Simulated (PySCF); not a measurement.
# C₃H₈O₂Si (SMILES CCC(=O)O[SiH3]): what the fields show

Input

```
{"job": {"kind": "nmr", "xc": "PBE0", "basis": "pcSseg-1", "pop": false}, "charge": 0, "multiplicity": 1}
C     -2.122357     0.391842     0.837845
C     -0.887239    -0.283722     0.278395
C     -0.113345     0.585383    -0.681555
O     -0.429194     1.688996    -1.012470
O      0.978809    -0.024328    -1.204936
Si     2.483810    -0.463237    -0.614200
H     -1.857364     1.308607     1.383811
H     -2.808478     0.683236     0.030012
H     -2.658703    -0.278167     1.524897
H     -1.135276    -1.213514    -0.261902
H     -0.196774    -0.599379     1.080629
H      2.330585    -1.253406     0.645336
H      3.300893     0.751430    -0.334591
H      3.114634    -1.293742    -1.671270
```

Command:

```sh
OMP_NUM_THREADS=1 python ens_run.py task.json out
```

Geometry: PBE0-D3(BJ)/def2-SVP.

Theory: PBE0/pcSseg-1, SCF density, gas phase, non-relativistic in PySCF 2.14.0.

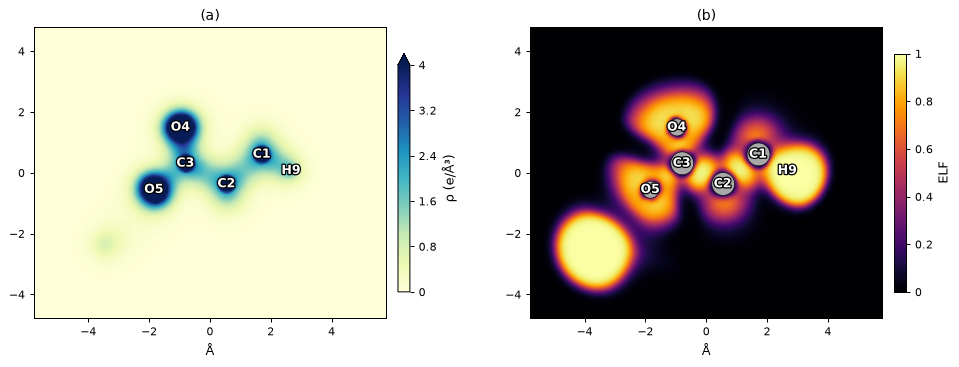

Figure 1. (a) total electron density; (b) electron localisation function on the plane of atoms C1, C2 and C3. Grey discs cover the atomic cores in the ELF map.

Q: What do the fields say about this system?

A: The section cuts through C, O and H sites.
C–O (1.19 Å): the density is about 3.4 e/Å³ at the midpoint; the ELF peaks at about 0.85 between the atoms: a short, multiple covalent bond.
C–C (1.51 Å): the density is about 1.7 e/Å³ at the midpoint; the ELF peaks at about 0.95 between the atoms, as expected for localised, covalent bonding.
C–H (1.10 Å): ρ is about 1.9 e/Å³ halfway; the ELF climbs to about 1 towards the hydrogen, as it does in any bond to H: an ordinary covalent bond to hydrogen.
C–O (1.36 Å): ρ is about 2.3 e/Å³ halfway, with its minimum of 2 e/Å³ about 0.5 Å from C; the ELF peaks at about 0.85 between the atoms (a polar covalent bond).
The ELF also peaks beside O5 and O4, away from the bonds: lone-pair regions.

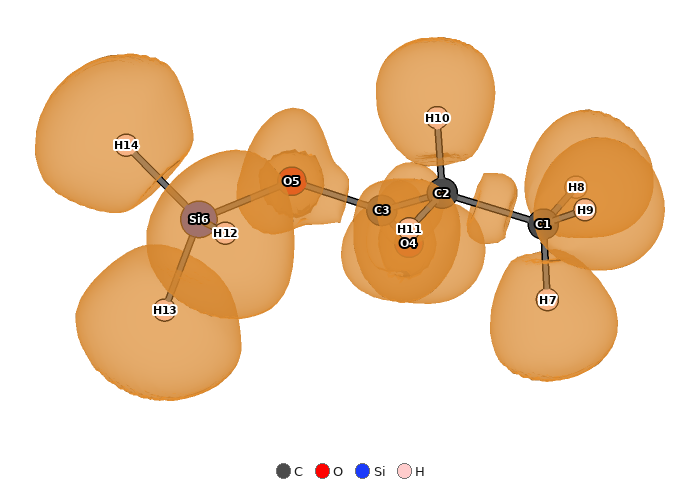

Figure 2. Isosurface of the electron localisation function at 0.75 (orange), seen from one side. Only the valence region is drawn (cores and ρ < 0.01 e/Å³ removed).

Q: What do the ELF domains correspond to?

A: At this value the surface marks out two regions between bonded C–C atoms (shared pairs), eight regions around hydrogen nuclei and two regions on O in which the atom's valence shell and bonds are merged.

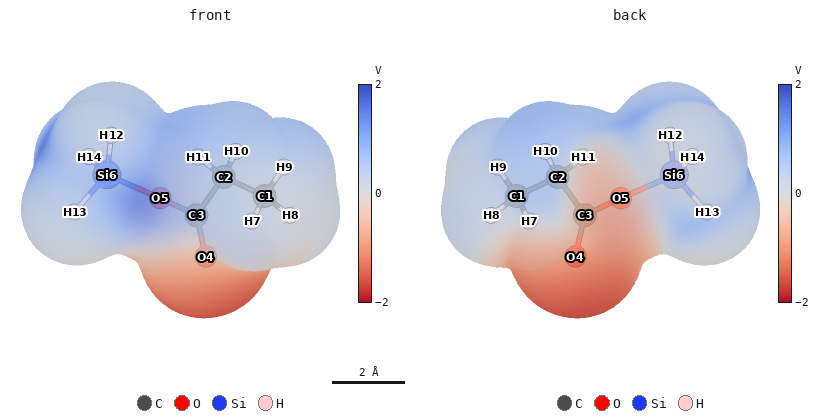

Figure 3. The electrostatic potential painted on the density surface at 0.001 e/bohr³, seen from the front and from behind; red is negative and blue positive.

Q: Which sites attract a positive test charge, and which a negative one?

A: A positive charge is drawn to the negative regions and a negative charge to the positive ones. The most negative region (about −1.6 V) lies over O4, the most positive (about +1.4 V) over Si6. O4 is a likely acceptor of a hydrogen bond.

The PBE0/pcSseg-1 NMR shielding run behind this (14 atoms in its input) needed 19 s of wall time on one thread of Intel Xeon at 2.8 GHz, with a peak memory of 0.74 GiB. The host was shared, so the time is rough.
